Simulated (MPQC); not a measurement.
**H2S (hydrogen sulfide) at 6 levels**

We compute a comparison of 6 runs (HF/STO-3G, HF/def2-SVP, PBE0/def2-SVP, BP86/def2-TZVP, B3LYP/pcseg-2, MP2/3-21G) of H2S (hydrogen sulfide). 

Program for the calculation: MPQC 2.3.1.

2 further runs of the same task are left out: 1 that didn't finish, 1 set aside as unsound or not needed.

## (1) Starting point

H2S has 3 atoms, charge 0, and is taken as a singlet. As SMILES, `S`. Geometry: relaxed at PBE0-D4/def2-TZVP.

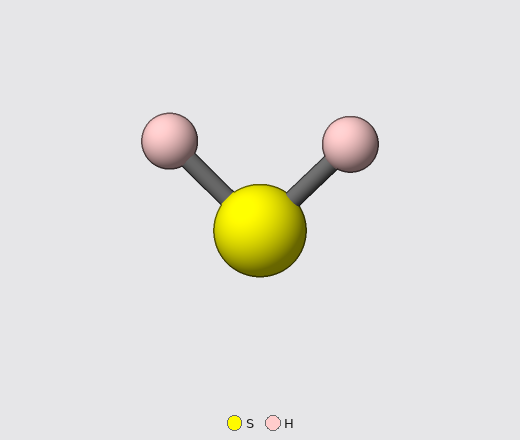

The structure, seen from a chosen angle (sulfur yellow, hydrogen pink).

## (2) Energy and forces at HF/STO-3G (run 1)

File job.in:

```
molecule<Molecule>: (
    symmetry = c1
    unit = angstrom
    { atoms geometry } = {
        S  [ 0.495500 -0.280600 0.243900 ]
        H  [ 0.097900 0.997700 0.162400 ]
        H  [ -0.593400 -0.717100 -0.406300 ]
    }
)
basis<GaussianBasisSet>: (
    name = "STO-3G"
    molecule = $:molecule
    basisdir = "."
    puream = yes
)
mpqc: (
    checkpoint = no
    savestate = no
    restart = no
    do_energy = yes
    do_gradient = yes
    optimize = no
    mole<CLHF>: (
        molecule = $:molecule
        basis = $:basis
        total_charge = 0
        memory = 1000000000
        print_evals = yes
        print_npa = yes
        maxiter = 120
        value_accuracy = 1e-08
        guess_wavefunction<CLHF>: (
            molecule = $:molecule
            total_charge = 0
            memory = 1000000000
            value_accuracy = 1e-3
            basis<GaussianBasisSet>: (
                name = "3-21G"
                molecule = $:molecule
            )
        )
    )
)
```

The basis set STO-3G is read from a file made from the Basis Set Exchange's data (not shown).

Run with:

```console
$ mpqc -o job.out job.in
```

Log:

```text
MPQC: Massively Parallel Quantum Chemistry
[...]
      CLSCF::init: total charge = 0
[...]
      nbasis = 17
[...]
      iter     1 energy = -396.4365026073 delta = 4.20183e-01
[...]
  LUMO is    10   A =   0.465536
  total scf energy = -394.3114089099
[...]
Value of the MolecularEnergy: -394.3114089099
  Gradient of the MolecularEnergy:
      1    0.0105571637
      2   -0.0059326837
      3    0.0052015207
      4   -0.0029902145
      5    0.0085934927
      6   -0.0007235686
      7   -0.0075669492
      8   -0.0026608090
      9   -0.0044779521
  Function Parameters:
    value_accuracy    = 8.063475e-09 (1.000000e-08) (computed)
[...]
      symmetry = c1
[...]
```

Run time: 0.12 s. Hardware: 1 thread of Arm Neoverse N1, shared host.

## (3) Energy and gradient at HF/def2-SVP (run 2)

File run.in:

```
molecule<Molecule>: (
   symmetry = c1
   unit = bohr
   { atoms geometry } = {
      S  [ 0.93635929 -0.53025715 0.46090420 ]
      H  [ 0.18500419 1.88537975 0.30689152 ]
      H  [ -1.12136348 -1.35512260 -0.76779572 ]
   }
)
basis<GaussianBasisSet>: (
   name = "def2-SVP"
   molecule = $:molecule
   basisdir = "."
   puream = yes
)
mpqc: (
   checkpoint = no
   savestate = no
   restart = no
   do_energy = yes
   do_gradient = yes
   optimize = no
   mole<CLHF>: (
      molecule = $:molecule
      basis = $:basis
      total_charge = 0
      memory = 1000000000
      print_evals = yes
      print_npa = yes
      maxiter = 120
      value_accuracy = 1e-08
      guess_wavefunction<CLHF>: (
         molecule = $:molecule
         total_charge = 0
         memory = 1000000000
         value_accuracy = 1e-3
         basis<GaussianBasisSet>: (
            name = "STO-2G"
            molecule = $:molecule
         )
      )
   )
)
```

The basis set def2-SVP is read from a file made from the Basis Set Exchange's data (not shown).

Run with:

```console
$ mpqc run.in > run.out
```

Log:

```text
MPQC: Massively Parallel Quantum Chemistry
[...]
      CLSCF::init: total charge = 0
[...]
      nbasis = 11
[...]
      iter     1 energy = -383.3586270900 delta = 7.47509e-01
[...]
  LUMO is    10   A =   0.171577
  total scf energy = -398.5670315350
[...]
Value of the MolecularEnergy: -398.5670315350
  Gradient of the MolecularEnergy:
      1    0.0066940546
      2   -0.0037554898
      3    0.0032988465
      4   -0.0029746489
      5    0.0027634598
      6   -0.0013472046
      7   -0.0037194057
      8    0.0009920300
      9   -0.0019516420
  Function Parameters:
    value_accuracy    = 3.675719e-09 (1.000000e-08) (computed)
[...]
      symmetry = c1
[...]
```

It took 0.24 s on 1 thread of Arm Neoverse N1, shared host.

Runs 3 to 5 aren't shown in full; the table further down has their settings and results.

## (4) Energy and forces at MP2/3-21G (run 6)

File input.in:

```
% H2S
molecule<Molecule>: (
   symmetry = c1
   unit = angstrom
   { atoms geometry } = {
      S  [ 0.495500 -0.280600 0.243900 ]
      H  [ 0.097900 0.997700 0.162400 ]
      H  [ -0.593400 -0.717100 -0.406300 ]
   }
)
basis<GaussianBasisSet>: (
   name = "3-21G"
   molecule = $:molecule
   basisdir = "."
   puream = yes
)
mpqc: (
   checkpoint = no
   savestate = no
   restart = no
   do_energy = yes
   do_gradient = yes
   optimize = no
   mole<MBPT2>: (
      molecule = $:molecule
      basis = $:basis
      memory = 1000000000
      method = mp
      nfzc = 5
      reference<CLHF>: (
         molecule = $:molecule
         basis = $:basis
         total_charge = 0
         memory = 1000000000
         print_evals = yes
         maxiter = 120
         value_accuracy = 1e-08
         guess_wavefunction<CLHF>: (
            molecule = $:molecule
            total_charge = 0
            memory = 1000000000
            value_accuracy = 1e-3
            basis<GaussianBasisSet>: (
               name = "STO-3G"
               molecule = $:molecule
            )
         )
      )
   )
)
```

The basis set 3-21G is read from a file made from the Basis Set Exchange's data (not shown).

Run with:

```console
$ mpqc -o input.out input.in
```

Log:

```text
MPQC: Massively Parallel Quantum Chemistry
[...]
      CLSCF::init: total charge = 0
[...]
      nbasis = 11
[...]
      iter     1 energy = -394.0647622046 delta = 7.54286e-01
[...]
  LUMO is    10   A =   0.179862
  total scf energy = -396.7041441536
[...]
  MP2 correlation energy [au]:         -0.061539596208
  MP2 energy [au]:                   -396.765683749773
[...]
Value of the MolecularEnergy: -396.7656837498
  Gradient of the MolecularEnergy:
      1   -0.0110625561
      2    0.0062980005
      3   -0.0054417102
      4    0.0009405937
      5   -0.0145722093
      6   -0.0010595691
      7    0.0101219624
      8    0.0082742088
      9    0.0065012793
[...]
        symmetry = c1
[...]
```

Run time: 0.2 s. Hardware: 1 thread of Arm Neoverse N1, shared host.

## (5) Overview of the runs

```tsv
run	level	starting guess	integration grid	energy (Eh)	HOMO energy (eV)	LUMO energy (eV)	HOMO–LUMO gap (eV)	wall time
1	HF/STO-3G	3-21G	–	-394.311409	-7.55	12.67	20.22	0.12 s
2	HF/def2-SVP	STO-2G	–	-398.567032	-10.30	4.67	14.97	0.24 s
3	PBE0/def2-SVP	huckel STO-3G	xfine	-399.120236	-7.22	1.24	8.46	6.3 s
4	BP86/def2-TZVP	huckel STO-3G	xfine	-399.448350	-6.30	-0.52	5.78	19 s
5	B3LYP/pcseg-2	huckel STO-3G	xfine	-399.435270	-7.28	0.07	7.34	26 s
6	MP2/3-21G	STO-3G	–	-396.765684	-10.69	4.89	15.58	0.2 s
```

## (6) What came out

| quantity | value |
| --- | --- |
| run 6: total energy | -396.76568 Eh |
| run 6: HOMO energy (Hartree–Fock orbitals) | -10.69 eV |
| run 6: LUMO energy (Hartree–Fock orbitals) | 4.89 eV |
| run 6: HOMO–LUMO gap (Hartree–Fock orbitals) | 15.58 eV |
| run 6: correlation energy (5 core orbitals frozen) | -61.5 mEh |
| run 6: largest force on an atom | 0.753 eV/Å |

**Reading.** Over runs 1, 2, 3, 4, 5 the HOMO–LUMO gap runs from 5.78 eV (BP86/def2-TZVP) to 20.22 eV (HF/STO-3G). The two ends differ in method and basis. Totals of different functionals can't be ranked against each other. In run 1 the basis is minimal, so the values are rough. All runs together took 52 s, the longest 26 s.
